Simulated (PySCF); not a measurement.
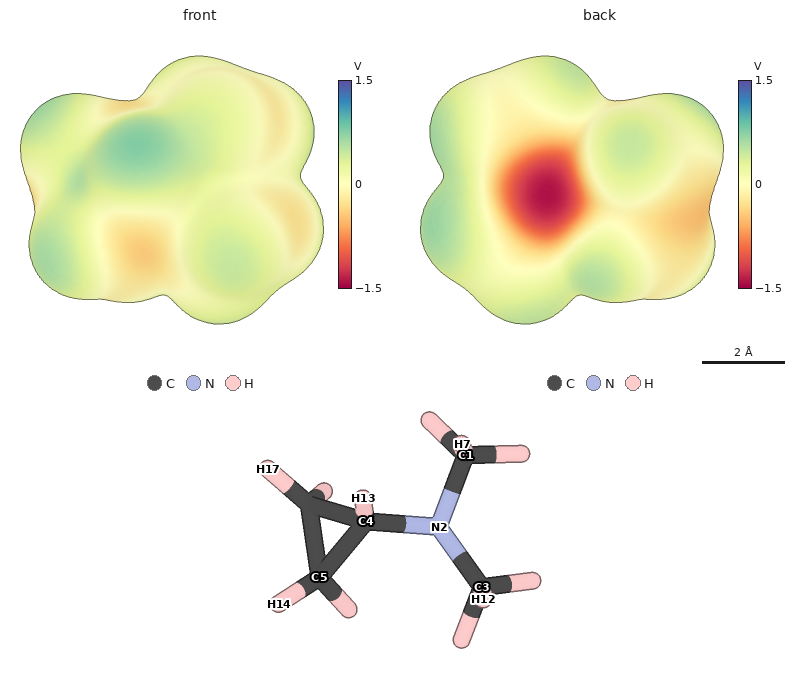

Figure. C₅H₁₁N (SMILES CN(C)C1CC1). The electrostatic potential painted on the density surface at 0.002 e/bohr³, seen from the front and from behind; red is negative and blue positive. The bare structure is drawn below in the same view.

Geometry: GFN2-xTB, MD frame at 250 fs, 400 K.

These are results of PBE0/pcSseg-1, SCF density, gas phase, non-relativistic in PySCF 2.14.0, not measurements.

```yaml
atoms:
  - { symbol: C, position_ang: [-0.7429, -1.4675, -0.8147] }
  - { symbol: N, position_ang: [-0.5571, -0.0998, -0.4082] }
  - { symbol: C, position_ang: [-1.6781, 0.7259, -0.0549] }
  - { symbol: C, position_ang: [0.5554, -0.2014, 0.5940] }
  - { symbol: C, position_ang: [1.2917, 1.1070, 0.5879] }
  - { symbol: C, position_ang: [1.9226, -0.0052, -0.0936] }
  - { symbol: H, position_ang: [-0.9253, -2.0077, 0.1639] }
  - { symbol: H, position_ang: [0.1906, -1.8097, -1.2429] }
  - { symbol: H, position_ang: [-1.5964, -1.5150, -1.5302] }
  - { symbol: H, position_ang: [-2.3619, 0.6719, -0.9639] }
  - { symbol: H, position_ang: [-1.4387, 1.8418, -0.0795] }
  - { symbol: H, position_ang: [-2.0540, 0.5939, 0.9706] }
  - { symbol: H, position_ang: [0.4377, -0.9183, 1.4236] }
  - { symbol: H, position_ang: [1.7126, 1.4806, 1.5433] }
  - { symbol: H, position_ang: [0.8441, 1.8226, -0.1098] }
  - { symbol: H, position_ang: [2.0107, 0.0641, -1.2221] }
  - { symbol: H, position_ang: [2.7263, -0.6030, 0.2326] }
```

Where is the surface potential most negative and most positive?

Answer. The most negative region (about −1.4 V) lies over N2, the most positive (about +0.7 V) over H13. N2 is a likely acceptor of a hydrogen bond.

Time and hardware: the PBE0/pcSseg-1 NMR shielding run behind this (17 atoms in its input) took 18 s of wall time on one thread (processor not recorded).
